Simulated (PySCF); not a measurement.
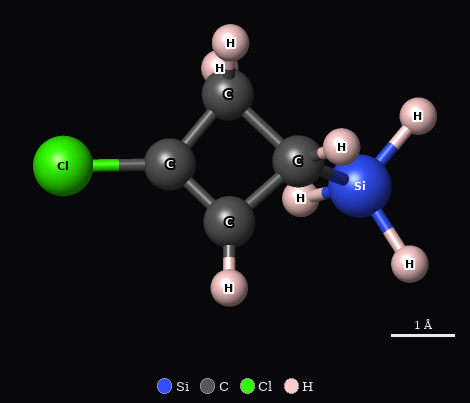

**Figure 1.** The structure as given in the input (ball-and-stick view, seen at a tilt). Bond lengths as drawn: C–C 1.34 to 1.57 Å, C–Cl 1.71 Å, C–H 1.09 to 1.11 Å, C–Si 1.89 Å and H–Si 1.50 Å.

**NMR shielding calculation, with input and output: C$_{4}$H$_{7}$ClSi**

The run: NMR shielding calculation of C$_{4}$H$_{7}$ClSi. Method and program: GIAO PBE0/pcSseg-2 NMR shielding, non-relativistic, gas phase (PySCF 2.14.0).

The geometry comes from this level: PBE0-D3(BJ)/def2-SVP. Figures and captions count atoms from 1; the log counts them from 0 in places.

**Input**
```
{"job": {"kind": "nmr", "xc": "PBE0", "basis": "pcSseg-2", "pop": true}, "charge": 0, "multiplicity": 1}
Si    -1.834042     0.105774     0.277726
C      0.022636     0.210685     0.622744
C      0.825977     1.099317    -0.306360
C      1.530703     0.064081    -0.786256
Cl     2.746046    -0.092407    -1.979909
C      0.877683    -0.980643     0.068474
H     -2.470359    -0.926315     1.154473
H     -2.046733    -0.269178    -1.154106
H     -2.488053     1.424732     0.540062
H      0.192294     0.403931     1.697445
H      0.814673     2.171513    -0.507792
H      1.530929    -1.455650     0.816674
H      0.327072    -1.764910    -0.477814
```

The first line tells a small driver script what to run in PySCF; the rest is the geometry in Å.

Hardware: 1 CPU thread, shared host.

Launched with:
```bash
OMP_NUM_THREADS=1 python <driver script> task.json out
```

**Output**
```
coarse grid: 11936 points
cycle   1  E = -905.8624971054  dE =  6.429e-01  |g| = 3.345e-01  |ddm| = 2.646e+00
cycle   2  E = -905.8514543253  dE =  1.104e-02  |g| = 3.922e-01  |ddm| = 5.960e-01
cycle   3  E = -905.8864008204  dE = -3.495e-02  |g| = 9.439e-02  |ddm| = 3.337e-01
cycle   4  E = -905.8884202062  dE = -2.019e-03  |g| = 3.890e-02  |ddm| = 1.087e-01
cycle   5  E = -905.8887680625  dE = -3.479e-04  |g| = 1.034e-02  |ddm| = 3.746e-02
cycle   6  E = -905.8887920680  dE = -2.401e-05  |g| = 3.224e-03  |ddm| = 1.526e-02
cycle   7  E = -905.8887941229  dE = -2.055e-06  |g| = 7.076e-04  |ddm| = 3.889e-03
final grid: 106112 points
cycle   8  E = -905.8998156293  dE = -7.181e-05  |g| = 6.651e-03  |ddm| = 4.597e-02
cycle   9  E = -905.8998093388  dE =  6.291e-06  |g| = 7.786e-03  |ddm| = 1.142e-02
cycle  10  E = -905.8998244335  dE = -1.509e-05  |g| = 1.363e-03  |ddm| = 7.537e-03
cycle  11  E = -905.8998247869  dE = -3.534e-07  |g| = 2.982e-04  |ddm| = 1.796e-03
cycle  12  E = -905.8998248035  dE = -1.661e-08  |g| = 1.160e-04  |ddm| = 3.620e-04
cycle  13  E = -905.8998248063  dE = -2.789e-09  |g| = 4.063e-05  |ddm| = 1.079e-04
cycle  14  E = -905.8998248067  dE = -4.236e-10  |g| = 9.320e-06  |ddm| = 4.213e-05
```

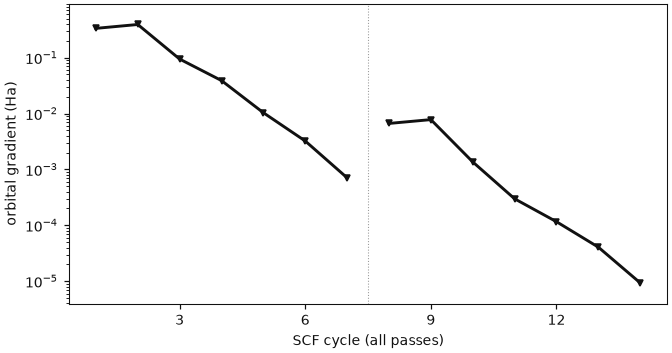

**Figure 2.** Convergence of the self-consistent field: orbital gradient against the SCF cycle. The dotted line marks the change from a coarse to the final integration grid. The first 7 cycles use a coarse grid, the final grid takes over at cycle 8, and the field converges after 14 cycles in all.

```
converged SCF energy = -905.8998248067

GIAO shielding tensors (ppm)
atom      isotropic    diamagn.    paramagn.     s11        s22        s33       span
  0 Si     402.649     878.694    -476.045    366.142    386.371    455.435     89.293
  1 C      159.178     249.221     -90.042    145.255    161.021    171.259     26.004
  2 C       39.577     257.074    -217.497    -60.453     51.514    127.669    188.122
  3 C       39.458     253.478    -214.020    -59.483     65.182    112.676    172.158
  4 Cl     690.656    1146.549    -455.893    437.535    647.341    987.092    549.557
  5 C      140.486     244.627    -104.141    128.702    132.436    160.320     31.618
  6 H       27.177      28.886      -1.709     24.221     25.038     32.272      8.051
  7 H       27.604      29.436      -1.832     24.662     26.491     31.658      6.996
  8 H       27.204      28.914      -1.710     24.194     25.178     32.241      8.046
  9 H       28.902      30.339      -1.437     24.777     27.323     34.606      9.829
 10 H       25.109      31.149      -6.039     23.297     24.748     27.283      3.986
 11 H       28.237      28.698      -0.461     25.276     26.551     32.884      7.608
 12 H       28.718      30.396      -1.678     25.433     28.369     32.351      6.918
```

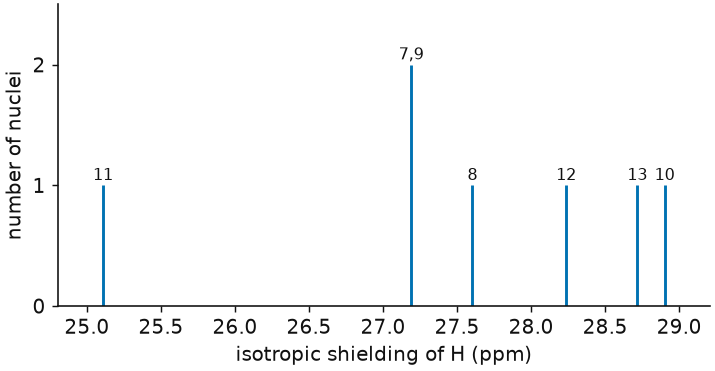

**Figure 3.** Isotropic shieldings of the hydrogen nuclei in this fixed geometry, labelled by atom number; shielding grows to the right, so chemical shift grows to the left. The least shielded is H11 (25.1 ppm), the most shielded H10 (28.9 ppm).

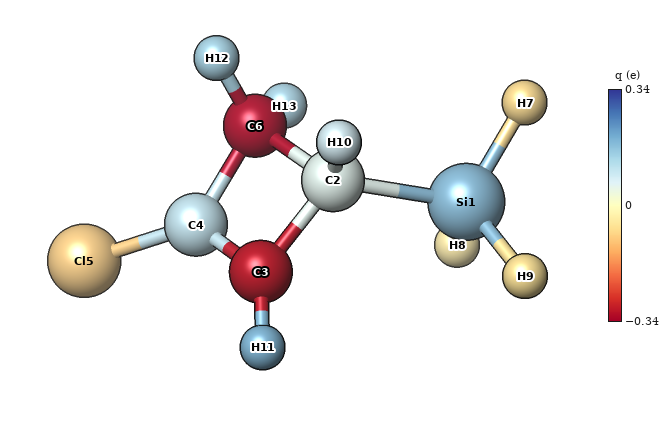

**Figure 4.** ESP-fitted charges, as the colour of each atom (ball-and-stick view, seen at a tilt; atoms are numbered from 1 in the order of the input). By element: Si +0.18, C −0.33 to +0.11, Cl −0.09 and H −0.07 to +0.19 e.

**Results in brief**

```json
{"quantity": "outcome", "value": "converged"}
{"quantity": "total energy", "value": "−905.899825 hartree"}
{"quantity": "HOMO", "value": "−7.02 eV"}
{"quantity": "LUMO", "value": "−0.19 eV"}
{"quantity": "dipole moment", "value": "1.35 D"}
{"quantity": "isotropic shielding, Si", "value": "402.6 ppm"}
{"quantity": "isotropic shielding, C", "value": "39.5 to 159.2 ppm"}
{"quantity": "isotropic shielding, Cl", "value": "690.7 ppm"}
{"quantity": "isotropic shielding, H", "value": "25.1 to 28.9 ppm"}
{"quantity": "wall time", "value": "92 s"}
{"quantity": "peak memory", "value": "1.4 GiB"}
```

Hardware: one thread of Arm Neoverse N1. The machine was shared with other jobs.
